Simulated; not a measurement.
# Abstraction of Cl: C2H7ClSi2 + SnCl3 → C2H7Si2 + SnCl4

Gas-phase species: C2H7ClSi2 `C=C[SiH]([SiH3])Cl`, singlet; SnCl3 `[Cl][Sn]([Cl])[Cl]`, doublet; C2H7Si2 `C=C[SiH][SiH3]`, doublet; SnCl4 (tin tetrachloride) `[Cl][Sn]([Cl])([Cl])[Cl]`, singlet. A radical takes Cl: the energy is the difference in strength between the Si–Cl bond broken and the Sn–Cl bond made.

Shapes, held fixed at every level: PBE0-D4/def2-TZVP. Flexible molecules stand in one conformer, not always the lowest. Programs: an electronic-structure code. Electronic energies: no zero-point or thermal term.

```
                level                    kind  ΔE (kJ/mol) core time (sum over the molecules)
          HF/def2-SVP            Hartree–Fock        +79.0                                  –
     SPW92/def2-TZVPP                     LDA       +106.7                               25 s
    PBE-D4/def2-TZVPP                     GGA       +102.3                               37 s
  BHLYP-D4/def2-TZVPP           global hybrid        +99.8                               74 s
r2SCAN0-D4/def2-TZVPP           global hybrid        +93.2                               90 s
   wB97M-V/def2-TZVPP  range-separated hybrid       +105.3                            2.9 min
   wB97X-V/def2-TZVPP  range-separated hybrid        +97.7                            2.1 min
    B2PLYP/def2-TZVPP           double hybrid       +105.0                               90 s
```

B2PLYP/def2-TZVPP gives ΔE = +105.0 kJ/mol; the levels span +79.0 to +106.7. The median of the levels is +101.0. No measured value is set beside it here. Spin contamination: C2H7Si2 (⟨S²⟩ up to 0.91). Open shells run unrestricted. For atoms past krypton def2 sets carry core potentials with scalar relativity. Outer-core shells of Sn are correlated, in sets that cover them unevenly. Core time is wall time times threads, on shared x86 and Arm servers, and rough.

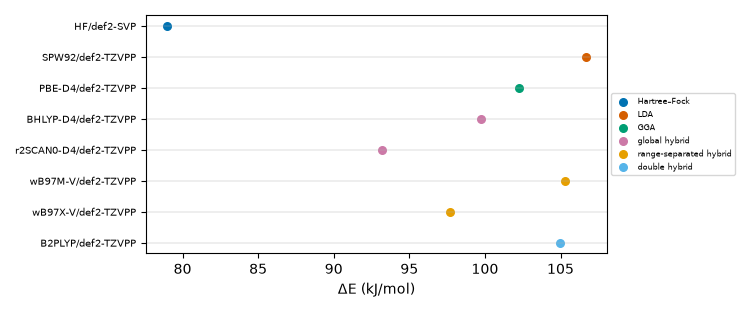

The values of the table, level by level.

Cost: 35 timed runs behind this (inputs of 4 to 12 atoms) needed 0.9 s to 2.4 min of wall time each (median 4.5 s), on 4 threads of various Arm Neoverse and Intel Xeon processors (where recorded). Of these: PBE-D4/def2-TZVPP single point (4 runs), 1.6 to 2.2 s each; r2SCAN0-D4/def2-TZVPP single point (4 runs), 4.2 to 8 s each; wB97X-V/def2-TZVPP single point (4 runs), 7 to 8.5 s each; PBE0-D4/def2-TZVP vibrational analysis (3 runs), 42 s to 2.4 min each. Each time covers all that its run computed. Some hosts were shared with other jobs. The program was a development build.
